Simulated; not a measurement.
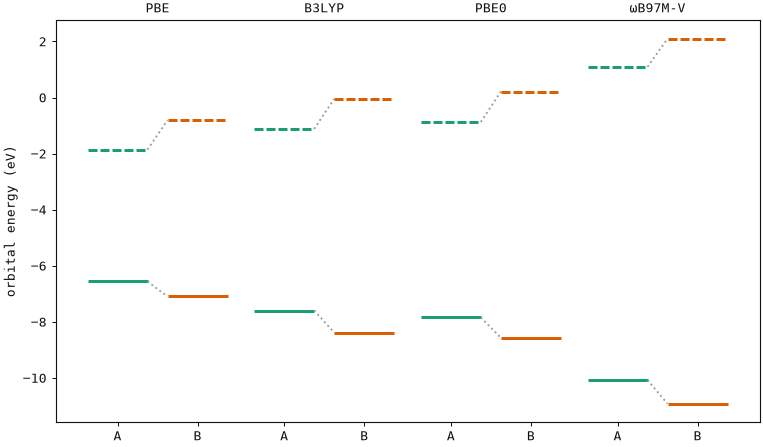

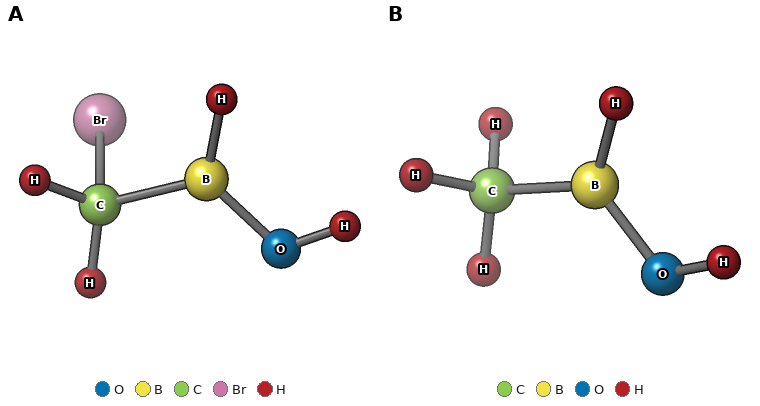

One change: A, CH₄BBrO (SMILES OBCBr), becomes B, CH₅BO (SMILES CBO). Br on C is replaced by H. HOMO (solid) and LUMO (dashed) computed in def2-TZVPP at PBE0-D4/def2-TZVP geometries, both minima by their frequencies, gas phase. Empty levels above zero depend strongly on the basis.

What does the change do to HOMO and LUMO?

PBE: the HOMO falls by 0.53 eV, the LUMO rises by 1.05 eV, and the separation goes from 4.70 to 6.29 eV. B3LYP: the HOMO falls by 0.79 eV, the LUMO rises by 1.07 eV, and the separation goes from 6.48 to 8.33 eV. PBE0: the HOMO falls by 0.72 eV, the LUMO rises by 1.08 eV, and the separation goes from 6.97 to 8.78 eV. ωB97M-V: the HOMO falls by 0.84 eV, the LUMO rises by 1.01 eV, and the separation goes from 11.17 to 13.02 eV.

Do the functionals agree on the effect?

They agree on the direction for both levels; the HOMO shift lies between −0.84 and −0.53 eV and the LUMO shift between 1.01 and 1.08 eV, while the separations themselves differ by up to 6.7 eV between functionals.

Note: one conformer of each flexible molecule.
